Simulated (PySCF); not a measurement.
```yaml
atoms:
  - { symbol: C, position_ang: [-3.0467, -0.2272, 0.0487] }
  - { symbol: C, position_ang: [-1.6361, -0.5367, 0.4985] }
  - { symbol: F, position_ang: [-1.4741, -0.1192, 1.8026] }
  - { symbol: F, position_ang: [-1.4681, -1.8987, 0.5639] }
  - { symbol: Si, position_ang: [-0.2101, 0.2199, -0.5826] }
  - { symbol: S, position_ang: [-0.2925, 2.3530, -0.3018] }
  - { symbol: C, position_ang: [1.4100, -0.5448, -0.0187] }
  - { symbol: C, position_ang: [2.6490, -0.3407, -0.8551] }
  - { symbol: C, position_ang: [2.5450, 0.3192, 0.4733] }
  - { symbol: H, position_ang: [-3.7636, -0.6407, 0.7555] }
  - { symbol: H, position_ang: [-3.1802, 0.8492, -0.0124] }
  - { symbol: H, position_ang: [-3.2111, -0.6687, -0.9297] }
  - { symbol: H, position_ang: [-0.5486, 0.0094, -1.9856] }
  - { symbol: H, position_ang: [-0.5420, 2.3150, 0.9998] }
  - { symbol: H, position_ang: [1.3263, -1.5154, 0.4565] }
  - { symbol: H, position_ang: [3.3240, -1.1747, -0.9720] }
  - { symbol: H, position_ang: [2.5674, 0.2764, -1.7371] }
  - { symbol: H, position_ang: [2.3975, 1.3889, 0.4991] }
  - { symbol: H, position_ang: [3.1441, -0.0549, 1.2896] }
```

Geometry: GFN2-xTB.

Method: PySCF, PBE0/pcSseg-1, SCF density, gas phase, non-relativistic.

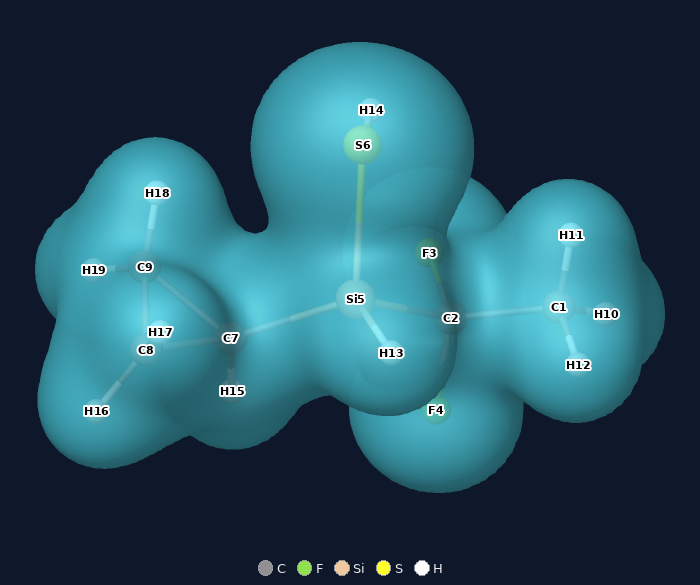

C5H10F2SSi. Isosurface of the electron density at 0.1 e/Å³ (cyan), seen at a tilt.

> How is the density connected at this value?

At this value the surface is in one piece. It bridges the sampled C–F (1.37 Å), C–C (1.49 Å), C–Si (1.88 Å) and Si–S (2.15 Å) contacts, where the density stays above the isovalue. On the grid the lowest density along these lines, outside the cores, is 1.7 e/Å³ (C–F, 1.37 Å), 1.6 e/Å³ (C–C, 1.49 Å), 0.81 e/Å³ (C–Si, 1.88 Å) and 0.63 e/Å³ (Si–S, 2.15 Å).

Run time: the PBE0/pcSseg-1 NMR shielding run behind this (19 atoms in its input) needed 55 s (wall time) on one thread of Arm Neoverse V1, with a peak memory of 1 GiB. The host was shared, so the time is rough.
